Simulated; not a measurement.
## Al$_{3}$GaN$_{4}$: single-point calculation

- system: Al$_{3}$GaN$_{4}$ (P3m1, 8 atoms in the cell)
- method: DFT, PBE, plane waves, PAW

The structure was made by a generator, so it may or may not be a known phase. The run did not end well. Figures and captions count atoms from 1; the log counts them from 0 in places.

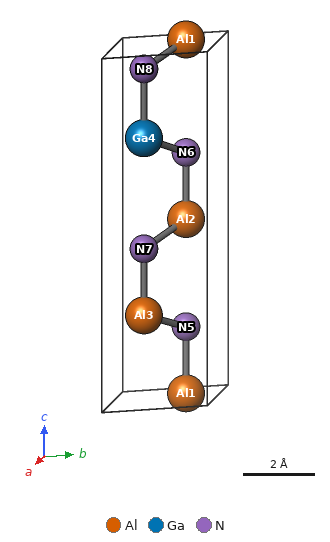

*The structure (ball-and-stick view of the cell of the calculation, seen slightly off an axis; atoms are numbered from 1 in the order of the input).*

### Input file
```yaml
crystal:
  lattice:
    - [3.1512758442, 0.0, 0.0]
    - [-1.5756379221, 2.7290849354, 0.0]
    - [0.0, 0.0, 10.1616930805]
  atoms:
    - { symbol: Al, position: [0.3333333333, 0.6666666667, 0.002210851] }
    - { symbol: Al, position: [0.3333333333, 0.6666666667, 0.4947279124] }
    - { symbol: Al, position: [0.6666666667, 0.3333333333, 0.2486564833] }
    - { symbol: Ga, position: [0.6666666667, 0.3333333333, 0.749393551] }
    - { symbol: "N", position: [0.3333333333, 0.6666666667, 0.1904201297] }
    - { symbol: "N", position: [0.3333333333, 0.6666666667, 0.6828583728] }
    - { symbol: "N", position: [0.6666666667, 0.3333333333, 0.436746097] }
    - { symbol: "N", position: [0.6666666667, 0.3333333333, 0.9449866027] }
kpoints:
  mp_grid: { grid: [12, 12, 4] }
hamiltonian:
  xc: pbe
  pseudopotentials: { kind: paw, source: dft }
scf:
  occupations: { method: gaussian, width: 0.02 }
  lower_state_search: "off"
output:
  forces: true
  eigenvalues: true
  stress: true
```

Hardware: 1 thread of Intel Xeon @ 2.50GHz (Skylake/Cascade Lake), 189 GiB of memory available, shared host.

Launched with:
```bash
dft run input.yaml --threads 1 --pin off --max-ram 2560MiB --backend cpu --events-out ev --progress --plain --runs-dir out
```

### Log
```
Engine: dft, x86_64-unknown-linux-gnu
Pseudopotentials: kind: paw
Pseudopotential: Al, paw, valence charge 11, recommended cutoff 900 eV (normal), Al.paw
Pseudopotential: Ga, paw, valence charge 21, recommended cutoff 1020 eV (normal), Ga.paw
Pseudopotential: N, paw, valence charge 5, recommended cutoff 870 eV (normal), N.paw
Functional definition: PBE
  parameter kappa = 0.804
  parameter beta = 0.06672455060314922
  exchange = pbe_x(kappa = kappa, mu = beta*pi^2/3)
  correlation = pbe_c(beta = beta)
Crystal: 8 atoms, lattice volume = 87.392 Å³
Basis set: ecut = 1020 eV, 6455 PW (Γ), exchange–correlation on 80×80×240 points (8 copies of the dense FFT grid, shifted against one another)
Bands: 45, of which v1, the nominal top of the filled ones, is band 37 counted from 1 (36 counted from 0)
Symmetry: 6 space group operations
Space group: P3m1 (ITA 156), of the structure as read, at distance tolerance 4.4e-5 Å
k-points: 69 of 576 (time reversal used)
Non-local potential: Al, projectors of the file, l = 0: 2, l = 1: 2, l = 2: 1
Non-local potential: Ga, projectors of the file, l = 0: 3, l = 1: 3, l = 2: 3, l = 3: 2
Non-local potential: N, projectors of the file, l = 0: 2, l = 1: 2, l = 2: 1, l = 3: 1
PAW form: soft (Blöchl's): semilocal exchange-correlation on the pseudo side does not see the compensation charge
PAW one-centre angular grid: Al, 110 points (default); XC on 64 Gauss nodes
PAW one-centre angular grid: Ga, 590 points (default); XC on 64 Gauss nodes
PAW one-centre angular grid: N, 194 points (default); XC on 64 Gauss nodes
Initial density: superposition of atomic densities (chi_scale 0.1, normalization cell, long waves kept (reshape's long-wave potential 0.19 eV rms))
Initial wavefunctions: pseudopotential atomic-orbital guess
Functional: x = pbe(κ = 0.804, μ = 0.2195149727645171), c = pbe(β = 0.06672455060314922)
SCF iter   1: F=—  HF=-17255.385147 eV  |F-HF|=—  |Δ(HF+E_count)|=         —  Δρ=1.16e-1  dr2=1.20e1  ethr=3.10e-3  ⟨swp⟩=8.2  Hψ=14461  notcnv=0
preconditioner: auto → Resta (q_TF=auto, 2.654 Å⁻¹)  ε∞=3.8  [insulator: Δε(μ)=3.719 eV  Ē_g=15.281 eV  σ=0.020 eV  W_gap=1.00  n_scr=38 (ndim 8)  ℏωp=25.7 eV  f_vac=0.000  D(μ)=0.00/eV (n_scr^D=0)  ε∞_Penn≈3.8]
SCF iter   2: F=—  HF=-17252.472026 eV  |F-HF|=—  |Δ(HF+E_count)|=    2.91e0  Δρ=4.08e-2  dr2=1.07e0  ethr=3.10e-3  ⟨swp⟩=4.1  Hψ=5990  notcnv=0  defer=238
SCF iter   3: F=—  HF=-17252.346662 eV  |F-HF|=—  |Δ(HF+E_count)|=   1.25e-1  Δρ=1.95e-2  dr2=2.56e-1  ethr=1.44e-3  ⟨swp⟩=2.0  Hψ=3301  notcnv=0  defer=238
SCF iter   4: F=—  HF=-17252.348269 eV  |F-HF|=—  |Δ(HF+E_count)|=   1.61e-3  Δρ=8.81e-3  dr2=2.34e-2  ethr=3.47e-4  ⟨swp⟩=2.9  Hψ=4648  notcnv=0  defer=238
SCF iter   5: F=—  HF=-17252.344137 eV  |F-HF|=—  |Δ(HF+E_count)|=   4.13e-3  Δρ=1.97e-3  dr2=1.90e-3  ethr=3.16e-5  ⟨swp⟩=3.2  Hψ=6015  notcnv=0  defer=169
automatic band count: iteration 5 solves 44 bands in place of 45: the levels show a gap, and the empty bands left out lie too high to hold charge; the band table lists the bands solved (type scf.n_extra_bands for more)
SCF iter   6: F=—  HF=-17252.345719 eV  |F-HF|=—  |Δ(HF+E_count)|=   1.58e-3  Δρ=5.05e-4  dr2=1.45e-4  ethr=2.57e-6  ⟨swp⟩=2.0  Hψ=4476  notcnv=0  defer=169
SCF iter   7: F=—  HF=-17252.345899 eV  |F-HF|=—  |Δ(HF+E_count)|=   1.80e-4  Δρ=1.02e-4  dr2=6.50e-6  ethr=1.96e-7  ⟨swp⟩=2.3  Hψ=5171  notcnv=0  defer=169
SCF iter   8: F=—  HF=-17252.345902 eV  |F-HF|=—  |Δ(HF+E_count)|=   3.19e-6  Δρ=4.88e-5  dr2=1.90e-6  ethr=8.79e-9  ⟨swp⟩=2.0  Hψ=4714  notcnv=0  defer=169
```

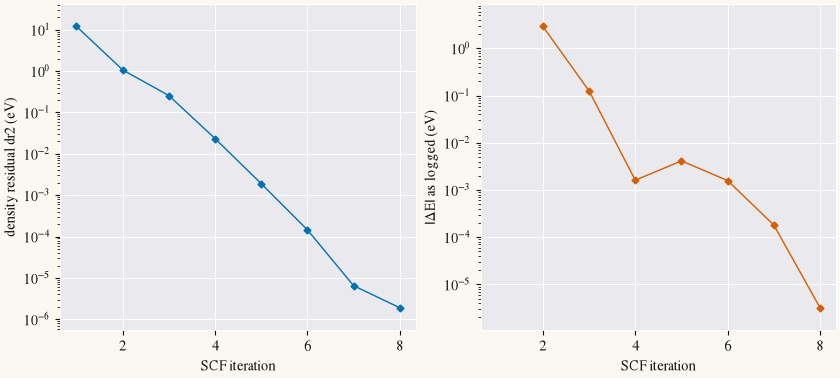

*Convergence of the self-consistent field: density residual dr2 and size of the energy change against the SCF iteration.*

The run ended after 8 iterations.

### Outcome

| quantity | value |
| --- | --- |
| outcome | stopped at the time limit |
| space group (tolerance 0.01 Å) | P3m1 (156) |
| wall time | 2.6 min |
| peak memory | 0.98 GiB |

### Diagnosis

Settings chosen away from the usual ones: hamiltonian.pseudopotentials set to {"kind": "paw", "source": "dft"}; scf.lower_state_search set to off; basis.ecutwfc removed. The run was cut off by its time limit, so the output is incomplete.
